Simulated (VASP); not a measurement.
# Gap, carriers and strain in BiP, part 2 of 3

The runs below take BiP at its given cell and follow the band edges through several levels. The cell is generated by rule, not measured, and may not be a known phase.

VASP 6.6.1, plane waves and PAW; the level of theory is named at each step.

So far. Step 3 (Bands on a dense mesh): Bands touch the Fermi level on this path without crossing it.

The structure was built from a prototype and need not be the compound's stable phase.

### Step 4. Bands with spin-orbit coupling

This step: LDA, spin-orbit coupling; plane waves and PAW (Bi_d, P); invented cell (VASP 6.6.1).

Spin-orbit coupling can split and shift the band edges, more so for heavy elements, so the bands are solved again with spinors.

INCAR reads:

```
SYSTEM = BiP
PREC = Accurate
ENCUT = 400
EDIFF = 1E-06
NELM = 100
ISMEAR = 0
SIGMA = 0.02
LREAL = .FALSE.
ALGO = Normal
GGA = CA
LNONCOLLINEAR = .TRUE.
MAGMOM = 0 0 0 0 0 0
NBANDS = 32
GGA_COMPAT = .FALSE.
LASPH = .TRUE.
LSORBIT = .TRUE.
LORBIT = 11
LWAVE = .FALSE.
LCHARG = .FALSE.
KPAR = 4
ISIF = 2
```

POSCAR reads:

```
BiP
1.0
    0.0000000000      2.9300000000      2.9300000000
    2.9300000000      0.0000000000      2.9300000000
    2.9300000000      2.9300000000      0.0000000000
Bi P
1 1
Direct
    0.0000000000      0.0000000000      0.0000000000
    0.5000000000      0.5000000000      0.5000000000
```

KPOINTS reads:

```
Automatic mesh
0
Gamma
8 8 8
0 0 0
```

KPOINTS_OPT reads:

```
Line mode
16
Line-mode
Reciprocal
  0.00000000   0.00000000   0.00000000 GAMMA
  0.50000000   0.00000000   0.50000000 X

  0.50000000   0.00000000   0.50000000 X
  0.50000000   0.25000000   0.75000000 W

  0.50000000   0.25000000   0.75000000 W
  0.37500000   0.37500000   0.75000000 K

  0.37500000   0.37500000   0.75000000 K
  0.00000000   0.00000000   0.00000000 GAMMA

  0.00000000   0.00000000   0.00000000 GAMMA
  0.50000000   0.50000000   0.50000000 L

  0.50000000   0.50000000   0.50000000 L
  0.62500000   0.25000000   0.62500000 U

  0.62500000   0.25000000   0.62500000 U
  0.50000000   0.25000000   0.75000000 W

  0.50000000   0.25000000   0.75000000 W
  0.50000000   0.50000000   0.50000000 L

  0.50000000   0.50000000   0.50000000 L
  0.37500000   0.37500000   0.75000000 K

  0.62500000   0.25000000   0.62500000 U
  0.50000000   0.00000000   0.50000000 X
```

The projector-augmented-wave data sets are Bi_d and P (LDA family, release 64).

Started as:

```console
$ mpirun -np 4 vasp_ncl
```

What it wrote:

```text
[... set-up lines as in an earlier step ...]
 entering main loop
       N       E                     dE             d eps       ncg     rms          rms(c)
DAV:   1     0.180294244613E+03    0.18029E+03   -0.82817E+03  1856   0.114E+03
DAV:   2     0.714545171478E+01   -0.17315E+03   -0.16704E+03  1872   0.357E+02
DAV:   3    -0.105886743142E+02   -0.17734E+02   -0.17407E+02  2320   0.125E+02
DAV:   4    -0.112742417741E+02   -0.68557E+00   -0.68443E+00  2232   0.260E+01
DAV:   5    -0.113095898037E+02   -0.35348E-01   -0.35346E-01  2880   0.549E+00    0.308E+00
DAV:   6    -0.110796316954E+02    0.22996E+00   -0.76817E-01  2448   0.512E+00    0.170E+00
DAV:   7    -0.110835422925E+02   -0.39106E-02   -0.86867E-02  2208   0.151E+00    0.114E+00
DAV:   8    -0.110816452685E+02    0.18970E-02   -0.14671E-02  2496   0.114E+00    0.315E-01
DAV:   9    -0.110805697509E+02    0.10755E-02   -0.31432E-03  2464   0.433E-01    0.163E-01
DAV:  10    -0.110805411068E+02    0.28644E-04   -0.64217E-04  2288   0.160E-01    0.625E-02
DAV:  11    -0.110805505584E+02   -0.94516E-05   -0.51995E-05  2592   0.752E-02    0.368E-02
DAV:  12    -0.110805478947E+02    0.26637E-05   -0.71289E-06  2472   0.388E-02    0.554E-03
DAV:  13    -0.110805478939E+02    0.83264E-09   -0.27939E-07  1320   0.697E-03
   1 F= -.11080548E+02 E0= -.11080548E+02  d E =-.390948E-10  mag=     0.0000     0.0000     0.0000
 Start KPOINTS_OPT (optional k-point list driver)
k-point batch [1-29\160]
       N       E                     dE             ncg
DAV:   1     0.127467740087E+04   -0.10589E+05     1856
DAV:   2    -0.380929321117E+04   -0.50840E+04     1896
DAV:   3    -0.431669909535E+04   -0.50741E+03     2424
DAV:   4    -0.433393935401E+04   -0.17240E+02     2304
DAV:   5    -0.433475398241E+04   -0.81463E+00     2896
DAV:   6    -0.433476263182E+04   -0.86494E-02     2296
DAV:   7    -0.433476303210E+04   -0.40028E-03     2928
DAV:   8    -0.433476303680E+04   -0.46983E-05     2264
DAV:   9    -0.433476303693E+04   -0.13629E-06     1624
[...]
k-point batch [146-160\160]
       N       E                     dE             ncg
DAV:   1     0.824148721630E+04   -0.82945E+04      960
DAV:   2     0.560802525126E+04   -0.26335E+04      968
DAV:   3     0.535520001188E+04   -0.25283E+03     1288
DAV:   4     0.534695514522E+04   -0.82449E+01     1192
DAV:   5     0.534657437392E+04   -0.38077E+00     1504
DAV:   6     0.534656928071E+04   -0.50932E-02     1208
DAV:   7     0.534656908516E+04   -0.19555E-03     1488
DAV:   8     0.534656908253E+04   -0.26253E-05     1192
DAV:   9     0.534656908246E+04   -0.72385E-07      824
```

Elapsed: 44 s, on 4 MPI ranks of Intel Xeon 6975P-C (Granite Rapids), shared host; peak memory 1 GiB; 2.9 min of CPU time.

OUTCAR, selected parts (step 4):

```text
The static configuration has the point symmetry O_h .

 Found     29 irreducible k-points:

   k-points           NKPTS =     29   k-points in BZ     NKDIM =     29   number of bands    NBANDS=     32

   NELECT =      20.0000    total number of electrons

 E-fermi :   6.7806

 k-point     1 :       0.0000    0.0000    0.0000
  band No.  band energies     occupation
    ...
     16       4.5427      1.00000
     17       5.4377      1.00000
     18       5.4377      1.00000
     19       5.4377      1.00000
     20       5.4377      1.00000
     21       9.4689      0.00000
     22       9.4689      0.00000
     23      11.5064      0.00000
     24      11.5064      0.00000
     25      11.5064      0.00000
    ...

 k-point     2 :       0.1250    0.0000    0.0000
  band No.  band energies     occupation
    ...
     16       4.6928      1.00000
     17       5.4728      1.00000
     18       5.4728      1.00000
     19       5.6693      1.00000
     20       5.6693      1.00000
     21       8.9051      0.00000
     22       8.9051      0.00000
     23      10.4715      0.00000
     24      10.4715      0.00000
     25      10.5979      0.00000
    ...

  Total       -1.3788177     -1.3788177     -1.3788177     -0.0000000      0.0000000     -0.0000000
  in kB      -43.9121388    -43.9121388    -43.9121388     -0.0000000      0.0000000     -0.0000000
  external PRESSURE =     -43.9121388 kB  Pullay stress =       0.0000000 kB

 POSITION                                       TOTAL-FORCE (eV/Angst)
 -----------------------------------------------------------------------------------
      0.00000      0.00000      0.00000        -0.000000      0.000000      0.000000
      2.93000      2.93000      2.93000         0.000000     -0.000000     -0.000000
 -----------------------------------------------------------------------------------
    total drift:                               -0.000000      0.000000      0.000000

  FREE ENERGIE OF THE ION-ELECTRON SYSTEM (eV)
  ---------------------------------------------------
  free  energy   TOTEN  =       -11.0805478939 eV

  energy  without entropy=      -11.0805478938  energy(sigma->0) =      -11.08054789

 Spin-Orbit-Coupling matrix elements
 Ion:    1  E_soc:     -1.5416805
 Ion:    2  E_soc:     -0.0014662

 total charge
# of ion       s       p       d       tot
------------------------------------------
    1        1.555   1.205   9.953  12.713
    2        1.105   1.323   0.000   2.428
--------------------------------------------------
tot          2.660   2.528   9.953  15.141

 magnetization (x)
# of ion       s       p       d       tot
------------------------------------------
    1       -0.000   0.000   0.000  -0.000
    2       -0.000  -0.000   0.000  -0.000
--------------------------------------------------
tot         -0.000   0.000   0.000  -0.000

 magnetization (y)
# of ion       s       p       d       tot
------------------------------------------
    1       -0.000  -0.000   0.000  -0.000
    2        0.000   0.000   0.000   0.000
--------------------------------------------------
tot         -0.000  -0.000   0.000  -0.000

 magnetization (z)
# of ion       s       p       d       tot
------------------------------------------
    1        0.000  -0.000   0.000   0.000
    2       -0.000  -0.000   0.000  -0.000
--------------------------------------------------
tot          0.000  -0.000   0.000   0.000

[... 7 parts as in an earlier step ...]

[... 5 further parts left out ...]
```

LASPH is switched on together with spin-orbit coupling, so the change from the scalar run holds both. VASP adds spin-orbit coupling inside the spheres on scalar-relativistic partial waves, which describe the 6p1/2 states imperfectly, so such gaps can be off by a tenth of an eV or more.

Numbers from this step:

- SCF cycles: 13
- bands: 32
- irreducible k-points: 29
- free energy (TOTEN): -11.08 eV
- Fermi energy: 6.781 eV
- pressure: -4.391 GPa
- metallic: no
- least gap on mesh and path: 0.04500 eV
- least direct gap on mesh and path: 0.1635 eV
- valence top at k: 0.175, 0.175, 0.35
- conduction bottom at k: 0.5, 0.4667, 0.5333
- least direct gap at k: 0.175, 0.175, 0.35

The spin moment in the PAW sphere vanishes on all atoms.

On-site spin-orbit energy by atom:

| atom | on-site spin-orbit energy (eV) |
| --- | --- |
| Bi1 | -1.54 |
| P2 | 0.00 |

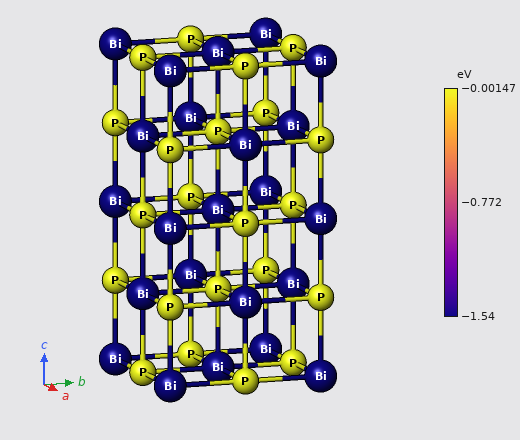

Atoms coloured by on-site spin-orbit energy. 1×1×2 conventional cells are drawn. Some periodic images of atoms are drawn too.

The electronic bands at the labelled points (eV, zero at the valence-band top; v1 is the highest filled band, c1 the lowest empty one):

| point | v4 | v3 | v2 | v1 | c1 | c2 | c3 | c4 |
| --- | --- | --- | --- | --- | --- | --- | --- | --- |
| Γ | -1.35 | -1.35 | -1.35 | -1.35 | 2.68 | 2.68 | 4.72 | 4.72 |
| X | -3.79 | -3.79 | -3.26 | -3.26 | 2.79 | 2.79 | 4.72 | 4.72 |
| W | -4.62 | -4.62 | -0.15 | -0.15 | 0.80 | 0.80 | 5.07 | 5.07 |
| K | -3.07 | -3.07 | -2.54 | -2.54 | 3.07 | 3.07 | 3.84 | 3.84 |
| Γ | -1.35 | -1.35 | -1.35 | -1.35 | 2.68 | 2.68 | 4.72 | 4.72 |
| L | -0.76 | -0.76 | -0.76 | -0.76 | 0.20 | 0.20 | 0.55 | 0.55 |
| U | -3.07 | -3.07 | -2.54 | -2.54 | 3.07 | 3.07 | 3.84 | 3.84 |
| W | -4.62 | -4.62 | -0.15 | -0.15 | 0.80 | 0.80 | 5.07 | 5.07 |
| L | -0.76 | -0.76 | -0.76 | -0.76 | 0.20 | 0.20 | 0.55 | 0.55 |
| K | -3.07 | -3.07 | -2.54 | -2.54 | 3.07 | 3.07 | 3.84 | 3.84 |
| jump to U | -3.07 | -3.07 | -2.54 | -2.54 | 3.07 | 3.07 | 3.84 | 3.84 |
| X | -3.79 | -3.79 | -3.26 | -3.26 | 2.79 | 2.79 | 4.72 | 4.72 |

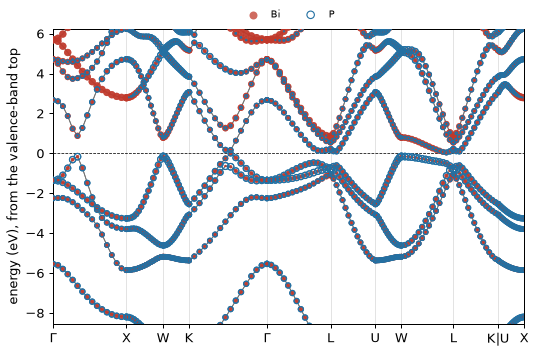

Electronic bands along the path; dots are coloured as in the legend, and their area grows with the weight.

### Step 5. Orbitals for bands with HSE06

This step: PBE; plane waves and PAW (Bi_d, P); invented cell (VASP 6.6.1).

The hybrid starts from PBE orbitals, which saves many expensive cycles.

INCAR reads:

```
SYSTEM = BiP
PREC = Accurate
ENCUT = 400
EDIFF = 1E-05
NELM = 100
ISMEAR = 0
SIGMA = 0.02
LREAL = .FALSE.
ALGO = Normal
GGA = PE
NBANDS = 16
LORBIT = 11
LWAVE = .TRUE.
LCHARG = .FALSE.
KPAR = 4
```

POSCAR is that of step 4.

KPOINTS reads:

```
Automatic mesh
0
Gamma
4 4 4
0 0 0
```

Started as:

```console
$ mpirun -np 4 vasp_std
```

What it wrote:

```text
[banner, memory and clock lines left out]
running    4 mpi-ranks, on    1 nodes
 distrk:  each k-point on    1 cores,    4 groups
 distr:  one band on    1 cores,    1 groups

 POSCAR found type information on POSCAR BiP
 POSCAR found :  2 types and       2 ions
|                                                                             |
|               ----> ADVICE to this user running VASP <----                  |
|                                                                             |
|     You enforced a specific xc type in the INCAR file but a different       |
|     [... a line on the potential file left out ...]
|     I HOPE YOU KNOW WHAT YOU ARE DOING!                                     |
|                                                                             |

 LDA part: xc-table for (Slater+PW92), standard interpolation
 POSCAR, INCAR and KPOINTS ok, starting setup
 FFT: planning ... GRIDC
 FFT: planning ... GRID_SOFT
 FFT: planning ... GRID
 WAVECAR not read
 entering main loop
       N       E                     dE             d eps       ncg     rms          rms(c)
DAV:   1     0.134060584951E+03    0.13406E+03   -0.89912E+03   264   0.112E+03
DAV:   2    -0.104188736330E+01   -0.13510E+03   -0.13224E+03   280   0.309E+02
DAV:   3    -0.917691434055E+01   -0.81350E+01   -0.80349E+01   328   0.811E+01
DAV:   4    -0.935358559857E+01   -0.17667E+00   -0.17663E+00   336   0.135E+01
DAV:   5    -0.936006314728E+01   -0.64775E-02   -0.64775E-02   360   0.223E+00    0.436E+00
DAV:   6    -0.900801875707E+01    0.35204E+00   -0.12310E+00   352   0.523E+00    0.269E+00
DAV:   7    -0.901098112344E+01   -0.29624E-02   -0.10197E-01   336   0.165E+00    0.155E+00
DAV:   8    -0.901063319631E+01    0.34793E-03   -0.11787E-02   328   0.114E+00    0.179E-01
DAV:   9    -0.901009124999E+01    0.54195E-03   -0.26962E-03   384   0.407E-01    0.757E-02
DAV:  10    -0.901013614933E+01   -0.44899E-04   -0.28087E-04   296   0.150E-01    0.509E-02
DAV:  11    -0.901013402720E+01    0.21221E-05   -0.53740E-05   336   0.743E-02
   1 F= -.90101340E+01 E0= -.90098799E+01  d E =-.508308E-03
 writing wavefunctions
```

It took 1.6 s on 4 MPI ranks; peak memory 0.55 GiB.

Parts of OUTCAR (step 5):

```text
   k-points           NKPTS =      8   k-points in BZ     NKDIM =      8   number of bands    NBANDS=     16

   NELECT =      20.0000    total number of electrons

 E-fermi :   7.2229

 k-point     1 :       0.0000    0.0000    0.0000
  band No.  band energies     occupation
    ...
      6      -6.5659      2.00000
      7       1.4881      2.00000
      8       5.4968      2.00000
      9       5.4968      2.00000
     10       5.4968      2.00000
     11      11.1156      0.00000
     12      11.1156      0.00000
     13      11.1156      0.00000
     14      12.7581      0.00000
     15      12.7581      0.00000
    ...

  Total       -0.2504493     -0.2504493     -0.2504493     -0.0000000      0.0000000     -0.0000000
  in kB       -7.9762276     -7.9762276     -7.9762276     -0.0000000      0.0000000     -0.0000000
  external PRESSURE =      -7.9762276 kB  Pullay stress =       0.0000000 kB

 POSITION                                       TOTAL-FORCE (eV/Angst)
 -----------------------------------------------------------------------------------
      0.00000      0.00000      0.00000        -0.000000      0.000000     -0.000000
      2.93000      2.93000      2.93000         0.000000     -0.000000      0.000000
 -----------------------------------------------------------------------------------
    total drift:                               -0.000000      0.000000      0.000000

  FREE ENERGIE OF THE ION-ELECTRON SYSTEM (eV)
  ---------------------------------------------------
  free  energy   TOTEN  =        -9.0101340272 eV

  energy  without entropy=       -9.0096257192  energy(sigma->0) =       -9.00987987

[... 6 parts as in an earlier step ...]

[... 10 further parts left out ...]
```

The PAW data sets were made with LDA, a small mismatch for this functional.

Numbers from this step:

* SCF cycles: 11
* bands: 16
* irreducible k-points: 8
* free energy (TOTEN): -9.010 eV
* energy at zero smearing: -9.010 eV
* Fermi energy: 7.223 eV
* pressure: -0.7976 GPa
* valence top at k: 0.5, 0, 0
* conduction bottom at k: 0.5, 0, 0
* least direct gap at k: 0.5, 0, 0
* gap on the k-mesh: 0.04040 eV
* least direct gap on the k-mesh: 0.04040 eV

(Part 2 of 3 ends here.)

[Lines on the potential files, build, host, timing and source positions are cut from VASP's logs without a mark.]

[Logs are printed without paths, hosts, clocks, repeated set-up lines and the standing remarks that a program may print on its own settings, such as how far it seeks lower states.]

[Hosts, paths, dates, database ids (printed as entryN), source tags and the programs' standing remarks are cut or masked in the printed files.]

[In band tables of VASP the shares of atoms and orbitals are scaled to a sum of 1 inside the atoms' spheres.]
